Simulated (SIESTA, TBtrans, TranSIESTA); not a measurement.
## Transport through 11 atomic layers of GaAs(001), As-terminated, between Pt(100) leads (relaxed at zero bias, lead layers held)

Which level of theory is enough for the transmission of 11 atomic layers of GaAs(001), As-terminated, between Pt(100) leads (relaxed at zero bias, lead layers held)? The current runs along the third cell vector; the first and last atoms are layers of the leads.

Main program and level: SIESTA 5.4.2, TranSIESTA 5.4.2 and TBtrans 5.4.2; PBE, numerical atomic orbitals (DZP), PseudoDojo norm-conserving files converted to PSML; other levels are named step by step, in the first sound run; inputs show where later runs differ.

## (1) Starting point

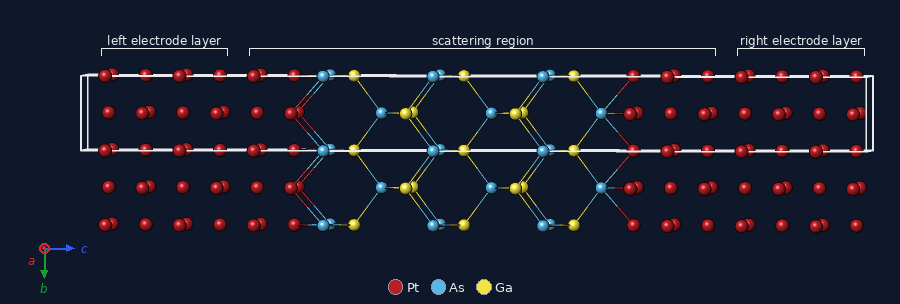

The cell as given, from the side, with the c axis across the page (platinum red, arsenic blue, gallium yellow). 1×2×1 cells are drawn. Some periodic images of atoms are drawn too.

The cell holds 37 atoms: 26 Pt, 6 As and 5 Ga. Its edges and angles: a = 3.970 Å, b = 3.970 Å, c = 41.951 Å, α = 90.0°, β = 90.0°, γ = 90.0°. Regions: left electrode layer, 8 atoms (8 Pt); scattering region, 21 atoms (10 Pt, 6 As and 5 Ga); right electrode layer, 8 atoms (8 Pt). The structure's axis is c.

## (2) Relaxation with the leads held

Contact distances set the coupling to the leads, so they are relaxed before any transport step; the lead layers are held so that they stay copies of the electrode cell.

RELAX.fdf reads:

```
SystemLabel RELAX
NumberOfAtoms 37
NumberOfSpecies 3
%block ChemicalSpeciesLabel
  1 78 Pt
  2 33 As
  3 31 Ga
%endblock ChemicalSpeciesLabel
LatticeConstant 1.0 Ang
%block LatticeVectors
  3.970000 0.000000 0.000000
  0.000000 3.970000 0.000000
  0.000000 0.000000 41.950646
%endblock LatticeVectors
AtomicCoordinatesFormat Ang
%block AtomicCoordinatesAndAtomicSpecies
  0.000000 0.000000 0.992500 1
  1.985000 1.985000 0.992500 1
  1.985000 0.000000 2.977500 1
  0.000000 1.985000 2.977500 1
  0.000000 0.000000 4.962500 1
  1.985000 1.985000 4.962500 1
  1.985000 0.000000 6.947500 1
  0.000000 1.985000 6.947500 1
  0.000000 0.000000 8.932500 1
  1.985000 1.985000 8.932500 1
  1.985000 0.000000 10.917500 1
  0.000000 1.985000 10.917500 1
  0.000000 0.000000 12.642804 2
  1.985000 0.000000 14.110808 3
  1.985000 1.985000 15.578812 2
  0.000000 1.985000 17.046816 3
  0.000000 0.000000 18.514819 2
  1.985000 0.000000 19.982823 3
  1.985000 1.985000 21.450827 2
  0.000000 1.985000 22.918830 3
  0.000000 0.000000 24.386834 2
  1.985000 0.000000 25.854838 3
  1.985000 1.985000 27.322842 2
  1.985000 0.000000 29.048146 1
  0.000000 1.985000 29.048146 1
  0.000000 0.000000 31.033146 1
  1.985000 1.985000 31.033146 1
  1.985000 0.000000 33.018146 1
  0.000000 1.985000 33.018146 1
  0.000000 0.000000 35.003146 1
  1.985000 1.985000 35.003146 1
  1.985000 0.000000 36.988146 1
  0.000000 1.985000 36.988146 1
  0.000000 0.000000 38.973146 1
  1.985000 1.985000 38.973146 1
  1.985000 0.000000 40.958146 1
  0.000000 1.985000 40.958146 1
%endblock AtomicCoordinatesAndAtomicSpecies
XC.Functional GGA
XC.Authors PBE
PAO.BasisSize DZP
PAO.EnergyShift 0.01 Ry
PAO.SplitNorm 0.15
Mesh.Cutoff 250 Ry
ElectronicTemperature 800 K
Spin non-polarized
MaxSCFIterations 70
SCF.MustConverge true
SCF.DM.Tolerance 0.001
SCF.H.Tolerance 0.01 eV
SCF.Mixer.Method Pulay
SCF.Mixer.Weight 0.05
SCF.Mixer.History 10
WriteMullikenPop 1
%block kgrid.MonkhorstPack
  5 0 0 0.0
  0 5 0 0.0
  0 0 1 0.0
%endblock kgrid.MonkhorstPack
Diag.ParallelOverK true
MD.TypeOfRun Broyden
MD.Steps 16
MD.MaxForceTol 0.08 eV/Ang
MD.MaxDispl 0.15 Ang
Geometry.Must.Converge false
WriteForces true
WriteMDXmol true
%block Geometry.Constraints
  atom [1 -- 8]
  atom [30 -- 37]
%endblock Geometry.Constraints
```

On the command line:

```sh
$ OMP_NUM_THREADS=1 mpirun -n 4 siesta RELAX.fdf > relax.out
```

What it wrote:

```text
[set-up: chosen lines alone; mixer, timer, moment and ruler lines and repeats of a warning are left out throughout]
                           *  WELCOME TO SIESTA  *
reinit: Reading from file RELAX.fdf
reinit: System Label: RELAX
Semicore shell(s) with  8 electrons included in the valence for Pt
Semicore shell(s) with 10 electrons included in the valence for As
Semicore shell(s) with 10 electrons included in the valence for Ga
%block PAO.Basis                 # Define Basis set
# WARNING: This information might be incomplete!
Pt                    5                    # Species label, number of l-shells
 n=5   0   1                         # n, l, Nzeta
   2.496
   1.000
 n=6   0   2                         # n, l, Nzeta
   6.393      4.658
   1.000      1.000
 n=5   1   1                         # n, l, Nzeta
   2.949
   1.000
 n=6   1   1                         # n, l, Nzeta
   6.393
   1.000
 n=5   2   2                         # n, l, Nzeta
   4.859      3.270
   1.000      1.000
As                    4                    # Species label, number of l-shells
 n=4   0   2                         # n, l, Nzeta
   4.878      3.442
   1.000      1.000
 n=4   1   2                         # n, l, Nzeta
   6.330      4.543
   1.000      1.000
 n=3   2   1                         # n, l, Nzeta
   2.547
   1.000
 n=4   2   1                         # n, l, Nzeta
   6.330
   1.000
Ga                    4                    # Species label, number of l-shells
 n=4   0   2                         # n, l, Nzeta
   5.761      4.135
   1.000      1.000
 n=4   1   2                         # n, l, Nzeta
   7.969      5.866
   1.000      1.000
 n=3   2   1                         # n, l, Nzeta
   3.094
   1.000
 n=4   2   1                         # n, l, Nzeta
   7.969
   1.000
%endblock PAO.Basis
siesta: System type = bulk
initatomlists: Number of atoms, orbitals, and projectors:     37   692  1030
redata: Spin configuration                          = none
redata: Mesh Cutoff                                 =   250.0000 Ry
redata: Max. number of SCF Iter                     =       70
Total number of electrons:   623.000000
siesta: k-grid: Number of k-points = 13
  [ 1 -- 8 ]
  [ 30 -- 37 ]
                        Begin Broyden opt. move =      0
Attempting to read DM from file... Failed...
InitMesh: MESH = 40 x 40 x 400 = 640000
InitMesh: Mesh cutoff (required, used) =   250.000   251.272 Ry
[...]
iscf     Eharris(eV)        E_KS(eV)     FreeEng(eV)     dDmax    Ef(eV) dHmax(eV)
   scf:    1  -106329.903624  -115497.307466  -115497.942301  1.009459  0.116866472.305712
   scf:    2   678381.706643   125207.318147   125207.101001 40.996620 -0.597949**********
   scf:    3  -111202.459673  -119282.407820  -119282.830801 41.115500 -1.505559173.488917
   scf:    4  -115798.843990  -119055.873969  -119056.387353  0.669809 -1.413075239.951799
   scf:    5  -118251.003691  -119754.468416  -119755.111639  0.461406 -1.443364111.049340
   scf:    6  -119403.745726  -119658.766083  -119659.430909  0.202084 -1.494821146.805518
   scf:    7  -119822.585740  -119789.634862  -119790.330123  0.127781 -1.520756119.870485
   scf:    8  -119678.581653  -119994.918421  -119995.645204  0.308634 -1.778046 55.588965
   scf:    9  -120064.705749  -120035.991260  -120036.743447  0.053305 -1.805835 32.793106
   scf:   10  -118397.433611  -119566.257259  -119566.819291  0.346939 -1.808727173.326528
   scf:   11  -120178.923286  -120033.355709  -120034.118002  0.368097 -2.441262 39.207354
   scf:   12  -119832.163557  -119953.388676  -119954.120264  0.094144 -2.361057 88.209526
[... 107 or more further cycles, with the geometry moves between them ...]
   scf:    4  -119453.034046  -119752.237076  -119752.906213  0.265962 -2.613232122.118652
   scf:    5  -119981.911164  -120035.004667  -120035.743545  0.177785 -2.611955 46.374950
   scf:    6  -120063.214787  -120050.325651  -120051.068555  0.017312 -2.613967 36.708961
   scf:    7  -120083.204425  -120074.715595  -120075.470272  0.040254 -2.613552  9.996514
   scf:    8  -120077.096028  -120076.257946  -120077.013708  0.010372 -2.612459  4.452724
   scf:    9  -120076.572633  -120076.540416  -120077.296744  0.005683 -2.615421  0.922446
   scf:   10  -120076.573080  -120076.564773  -120077.320670  0.001953 -2.618062  0.313757
   scf:   11  -120076.560962  -120076.565333  -120077.321184  0.001272 -2.618656  0.294001
   scf:   12  -120076.563507  -120076.564559  -120077.320436  0.000379 -2.618376  0.331671
   scf:   13  -120076.565485  -120076.566657  -120077.322423  0.000761 -2.618060  0.105061
   scf:   14  -120076.566489  -120076.566761  -120077.322571  0.000296 -2.617891  0.048917
   scf:   15  -120076.566870  -120076.566839  -120077.322638  0.000397 -2.617708  0.008482
SCF Convergence by DM+H criterion
max |DM_out - DM_in|         :     0.0003966266
max |H_out - H_in|      (eV) :     0.0084818392
SCF cycle converged after 15 iterations
[...]
siesta: E_KS(eV) =          -120076.5668
[...]
Max    0.071223    constrained
[...]
outcoor: Relaxed atomic coordinates (Ang):
[...]
siesta: Final energy (eV):
siesta:  Band Struct. =  -19024.990120
siesta:       Kinetic =   47354.709317
siesta:       Hartree =  170146.122600
siesta:         Edftu =       0.000000
siesta:       Eso     =       0.000000
siesta:    Ext. field =       0.000000
siesta:         Exch. =  -22171.541189
siesta:         Corr. =   -1368.127584
siesta:     Bulk bias =       0.000000
siesta:   Exch.-corr. =  -23539.668773
siesta:  Ion-electron = -390161.314816
siesta:       Ion-ion =   76123.584832
siesta:       Ekinion =       0.000000
siesta: D3 dispersion =       0.000000
siesta:         Total = -120076.566839
siesta:         Fermi =      -2.617708
[...]
WARNING: BASIS_ENTHALPY and BASIS_HARRIS_ENTHALPY files are deprecated. They will be removed in future releases.
[...]
Job completed
Job completed
```

It took 15 min on 4 MPI ranks of Arm Neoverse V1, shared host; peak memory 1.5 GiB.

Relaxation path:

| step | energy less that of the first step (eV) |
| --- | --- |
| 1 | 0.0000 |
| 2 | -0.1531 |
| 3 | -0.3282 |
| 4 | -0.3373 |
| 5 | -0.3568 |
| 6 | -0.3574 |

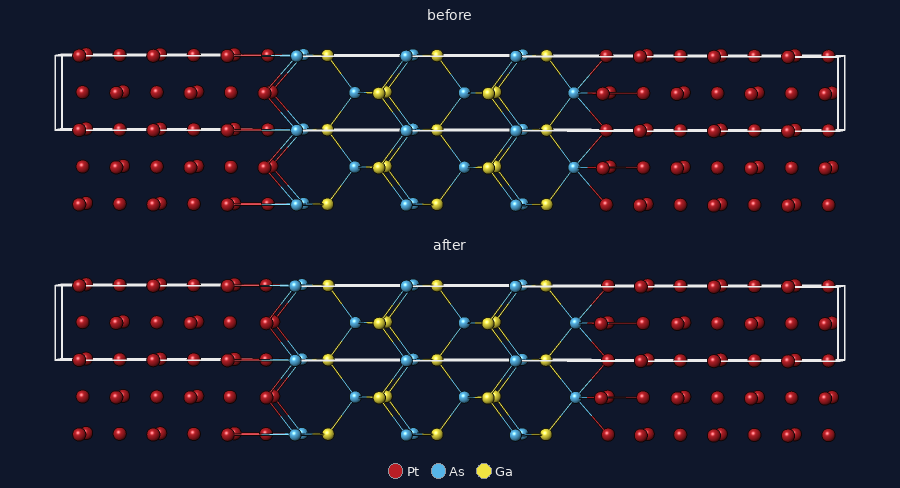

Before and after, at one scale.

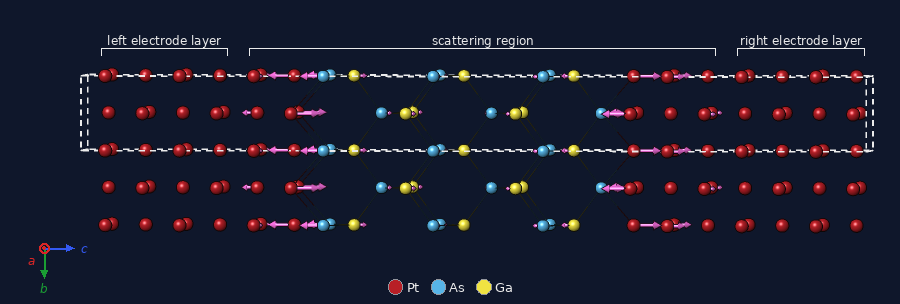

Displacements in the relaxation, exaggerated; the longest in the cell stands for 0.10 Å. 1×2×1 cells are drawn. Some periodic images of atoms are drawn too.

The atoms that moved most (Å):

| atom | dx | dy | dz | length |
| --- | --- | --- | --- | --- |
| Pt12 | 0.000 | 0.000 | 0.104 | 0.104 |
| Pt25 | 0.000 | 0.000 | -0.102 | 0.102 |
| Pt24 | 0.000 | 0.000 | 0.098 | 0.098 |
| Pt11 | 0.000 | 0.000 | -0.093 | 0.093 |
| As23 | 0.000 | 0.000 | 0.084 | 0.084 |
| As13 | 0.000 | 0.000 | -0.083 | 0.083 |
| Pt26 | 0.000 | 0.000 | 0.053 | 0.053 |
| Pt10 | 0.000 | 0.000 | -0.045 | 0.045 |

The relaxed structure:

```xyz
37
Lattice="3.9700 0.0000 0.0000 0.0000 3.9700 0.0000 0.0000 0.0000 41.9506" Properties=species:S:1:pos:R:3 pbc="T T T"
Pt    0.0000    0.0000    0.9925
Pt    1.9850    1.9850    0.9925
Pt    1.9850    0.0000    2.9775
Pt    0.0000    1.9850    2.9775
Pt    0.0000    0.0000    4.9625
Pt    1.9850    1.9850    4.9625
Pt    1.9850    0.0000    6.9475
Pt    0.0000    1.9850    6.9475
Pt    0.0000    0.0000    8.9483
Pt    1.9850    1.9850    8.8870
Pt    1.9850    0.0000   10.8244
Pt    0.0000    1.9850   11.0212
As    0.0000    0.0000   12.5600
Ga    1.9850    0.0000   14.1472
As    1.9850    1.9850   15.6034
Ga    0.0000    1.9850   17.0706
As    0.0000    0.0000   18.5236
Ga    1.9850    0.0000   19.9832
As    1.9850    1.9850   21.4428
Ga    0.0000    1.9850   22.8956
As    0.0000    0.0000   24.3630
Ga    1.9850    0.0000   25.8192
As    1.9850    1.9850   27.4069
Pt    1.9850    0.0000   29.1464
Pt    0.0000    1.9850   28.9463
Pt    0.0000    0.0000   31.0863
Pt    1.9850    1.9850   31.0242
Pt    1.9850    0.0000   33.0159
Pt    0.0000    1.9850   33.0444
Pt    0.0000    0.0000   35.0031
Pt    1.9850    1.9850   35.0031
Pt    1.9850    0.0000   36.9881
Pt    0.0000    1.9850   36.9881
Pt    0.0000    0.0000   38.9731
Pt    1.9850    1.9850   38.9731
Pt    1.9850    0.0000   40.9581
Pt    0.0000    1.9850   40.9581
```

This step gave:

| Property | Result |
| --- | --- |
| free energy | -120077.3226 eV |
| Fermi energy | -2.618 eV |
| orbitals | 692 |
| largest force component on a free atom | 0.07122 eV/Å |
| geometry steps | 7 |

The path lists 6 of the run's 7 geometries; the energy of the last one is missing from the table. From the first geometry to the last the energy changes by -0.363 eV.

## (3) One principal layer of the lead

This step: PBE, numerical atomic orbitals (DZP), PseudoDojo norm-conserving files converted to PSML; periodic bulk run (SIESTA 5.4.2).

System of this step: principal layer of the lead. Symmetry: Fm-3m, No. 225, cubic system. Conventional cell: a = 3.970 Å, b = 3.970 Å, c = 3.970 Å, α = 90.00°, β = 90.00°, γ = 90.00°. Nearest to Pt lie 12 Pt at 2.81 Å.

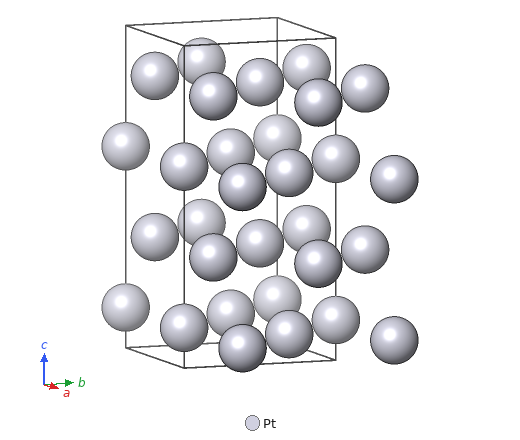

The cell of this step (platinum light grey). 2×1×1 cells are drawn. Some periodic images of atoms are drawn too.

First the electrode alone: a periodic run of one principal layer, saved for the self-energies. Its Fermi level is the reference for all that follows.

ELEC.fdf reads:

```
SystemLabel ELEC
NumberOfAtoms 8
NumberOfSpecies 3
%block ChemicalSpeciesLabel
  1 78 Pt
  2 33 As
  3 31 Ga
%endblock ChemicalSpeciesLabel
LatticeConstant 1.0 Ang
%block LatticeVectors
  3.970000 0.000000 0.000000
  0.000000 3.970000 0.000000
  0.000000 0.000000 7.940000
%endblock LatticeVectors
AtomicCoordinatesFormat Ang
%block AtomicCoordinatesAndAtomicSpecies
  0.000000 0.000000 0.992500 1
  1.985000 1.985000 0.992500 1
  1.985000 0.000000 2.977500 1
  0.000000 1.985000 2.977500 1
  0.000000 0.000000 4.962500 1
  1.985000 1.985000 4.962500 1
  1.985000 0.000000 6.947500 1
  0.000000 1.985000 6.947500 1
%endblock AtomicCoordinatesAndAtomicSpecies
XC.Functional GGA
XC.Authors PBE
PAO.BasisSize DZP
PAO.EnergyShift 0.01 Ry
PAO.SplitNorm 0.15
Mesh.Cutoff 300 Ry
ElectronicTemperature 300 K
Spin non-polarized
MaxSCFIterations 200
SCF.MustConverge true
SCF.DM.Tolerance 0.0001
SCF.H.Tolerance 0.001 eV
SCF.Mixer.Method Pulay
SCF.Mixer.Weight 0.05
SCF.Mixer.History 10
WriteMullikenPop 1
%block kgrid.MonkhorstPack
  8 0 0 0.0
  0 8 0 0.0
  0 0 12 0.0
%endblock kgrid.MonkhorstPack
Diag.ParallelOverK true
TS.HS.Save true
TS.DE.Save true
```

On the command line:

```sh
$ OMP_NUM_THREADS=1 mpirun -n 4 siesta ELEC.fdf > dzp.lead.out
```

What it wrote:

```text
[set-up: chosen lines alone; mixer, timer, moment and ruler lines and repeats of a warning are left out throughout]
                           *  WELCOME TO SIESTA  *
reinit: Reading from file ELEC.fdf
reinit: System Label: ELEC
Semicore shell(s) with  8 electrons included in the valence for Pt
Semicore shell(s) with 10 electrons included in the valence for As
Semicore shell(s) with 10 electrons included in the valence for Ga
%block PAO.Basis                 # Define Basis set
# WARNING: This information might be incomplete!
Pt                    5                    # Species label, number of l-shells
 n=5   0   1                         # n, l, Nzeta
   2.496
   1.000
 n=6   0   2                         # n, l, Nzeta
   6.393      4.658
   1.000      1.000
 n=5   1   1                         # n, l, Nzeta
   2.949
   1.000
 n=6   1   1                         # n, l, Nzeta
   6.393
   1.000
 n=5   2   2                         # n, l, Nzeta
   4.859      3.270
   1.000      1.000
As                    4                    # Species label, number of l-shells
 n=4   0   2                         # n, l, Nzeta
   4.878      3.442
   1.000      1.000
 n=4   1   2                         # n, l, Nzeta
   6.330      4.543
   1.000      1.000
 n=3   2   1                         # n, l, Nzeta
   2.547
   1.000
 n=4   2   1                         # n, l, Nzeta
   6.330
   1.000
Ga                    4                    # Species label, number of l-shells
 n=4   0   2                         # n, l, Nzeta
   5.761      4.135
   1.000      1.000
 n=4   1   2                         # n, l, Nzeta
   7.969      5.866
   1.000      1.000
 n=3   2   1                         # n, l, Nzeta
   3.094
   1.000
 n=4   2   1                         # n, l, Nzeta
   7.969
   1.000
%endblock PAO.Basis
siesta: System type = bulk
initatomlists: Number of atoms, orbitals, and projectors:      8   152   256
redata: Spin configuration                          = none
redata: Mesh Cutoff                                 =   300.0000 Ry
redata: Max. number of SCF Iter                     =      200
Total number of electrons:   144.000000
siesta: k-grid: Number of k-points = 424
Attempting to read DM from file... Failed...
InitMesh: MESH = 48 x 48 x 90 = 207360
InitMesh: Mesh cutoff (required, used) =   300.000   355.096 Ry
[...]
iscf     Eharris(eV)        E_KS(eV)     FreeEng(eV)     dDmax    Ef(eV) dHmax(eV)
   scf:    1   -28371.127373   -28402.120645   -28402.149347  1.024533  0.466691  9.488851
   scf:    2   -28409.007988   -28405.614736   -28405.644278  0.077536  0.211273  8.510720
   scf:    3   -28426.274392   -28419.865586   -28419.902505  0.588561 -2.044163  0.101860
   scf:    4   -28419.871325   -28419.872344   -28419.909075  0.014690 -1.982768  0.155258
   scf:    5   -28419.874592   -28419.873744   -28419.911260  0.011533 -2.054573  0.011317
   scf:    6   -28419.873745   -28419.873745   -28419.911264  0.000118 -2.055221  0.009503
   scf:    7   -28419.873738   -28419.873744   -28419.911273  0.000676 -2.060501  0.000355
mix: Pulay -- inversion failed, > SVD [rank/size] 3 / 6
   scf:    8   -28419.873744   -28419.873744   -28419.911273  0.000019 -2.060435  0.000077
SCF Convergence by DM+H criterion
max |DM_out - DM_in|         :     0.0000192685
max |H_out - H_in|      (eV) :     0.0000774599
SCF cycle converged after 8 iterations
[...]
siesta: E_KS(eV) =           -28419.8737
[...]
Max    0.005025    constrained
[...]
siesta: Final energy (eV):
siesta:  Band Struct. =   -4672.665857
siesta:       Kinetic =    8100.713363
siesta:       Hartree =    4254.473955
siesta:         Edftu =       0.000000
siesta:       Eso     =       0.000000
siesta:    Ext. field =       0.000000
siesta:         Exch. =   -4855.865259
siesta:         Corr. =    -313.940213
siesta:     Bulk bias =       0.000000
siesta:   Exch.-corr. =   -5169.805471
siesta:  Ion-electron =  -17576.542011
siesta:       Ion-ion =  -18028.713579
siesta:       Ekinion =       0.000000
siesta: D3 dispersion =       0.000000
siesta:         Total =  -28419.873744
siesta:         Fermi =      -2.060435
[...]
WARNING: BASIS_ENTHALPY and BASIS_HARRIS_ENTHALPY files are deprecated. They will be removed in future releases.
[...]
Mulliken Atomic Populations:
Atom #   charge [q] valence [e]  Species
     1     0.000000   18.000000  Pt
     2    -0.000000   18.000000  Pt
     3     0.000000   18.000000  Pt
     4    -0.000000   18.000000  Pt
     5     0.000000   18.000000  Pt
     6    -0.000000   18.000000  Pt
     7     0.000000   18.000000  Pt
     8    -0.000000   18.000000  Pt
--------------------
 Total     0.000000
[...]
Job completed
Job completed
```

Elapsed: 26 s, on 4 MPI ranks; peak memory 0.84 GiB.

Numbers from this step:

* free energy: -28419.9113 eV
* Fermi energy: -2.060 eV
* orbitals: 152
* largest coupling past the next principal layer: 0 eV

SIESTA lists orbital radii in bohr. The longest on the lead's atoms, 6.39 bohr, is 3.38 Å, so two such orbitals overlap up to 6.77 Å; the nearest atoms of layers two apart are 10.12 Å apart. The projectors of the pseudopotentials let the Hamiltonian reach a little farther than the overlap.

A principal layer may touch only the next one. The stored Hamiltonian has no element past the next layer.

(Continued in part 2 of 4.)

[Logs are printed without paths, hosts, clocks, repeated set-up lines and the standing remarks that a program may print on its own settings, such as how far it seeks lower states.]

[Hosts, paths, dates, database ids (printed as entryN), source tags and the programs' standing remarks are cut or masked in the printed files.]

[The hand estimate by Mott's formula is printed only where it lies within 25 % of the full integral.]
